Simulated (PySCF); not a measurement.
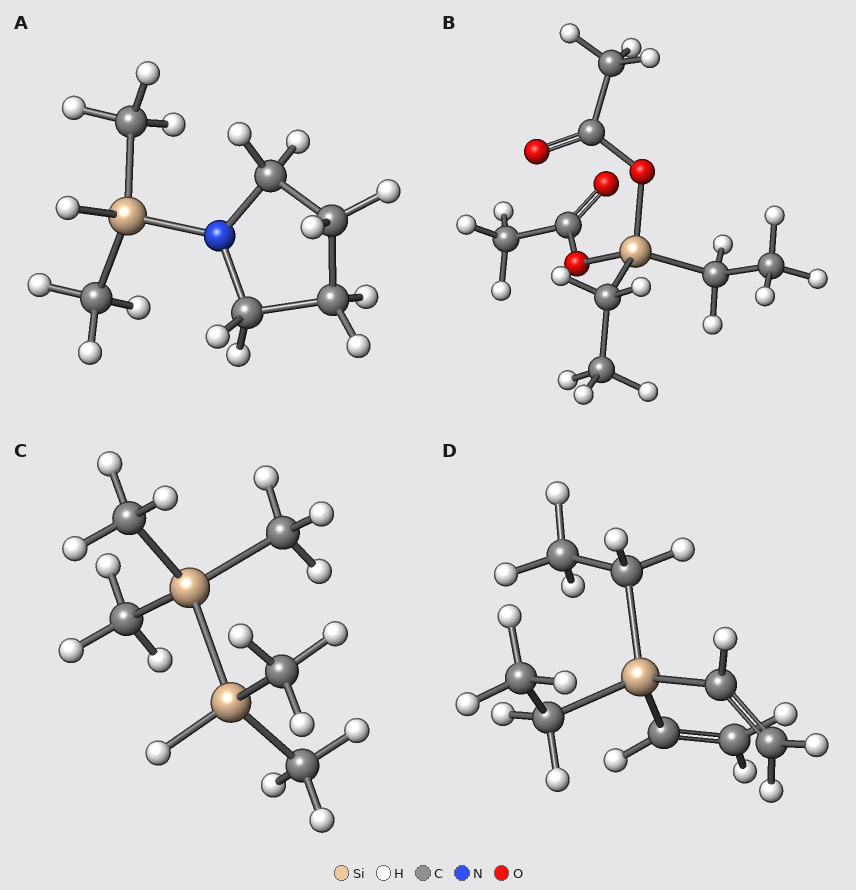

Figure drawn from computed geometries.

Which panel belongs to which SMILES?
(1) C[SiH](C)[Si](C)(C)C
(2) C=C[Si](C=C)(CC)CC
(3) C[SiH](C)N1CCCC1
(4) CC[Si](CC)(OC(C)=O)OC(C)=O

Answer. A is (3), B is (4), C is (1), D is (2).

Cost: 4 timed runs behind this (inputs of 23 to 29 atoms) took 51 s to 8.2 min of wall time each, on 2 threads of various AMD EPYC and Intel Xeon processors. The hosts were shared with other jobs.
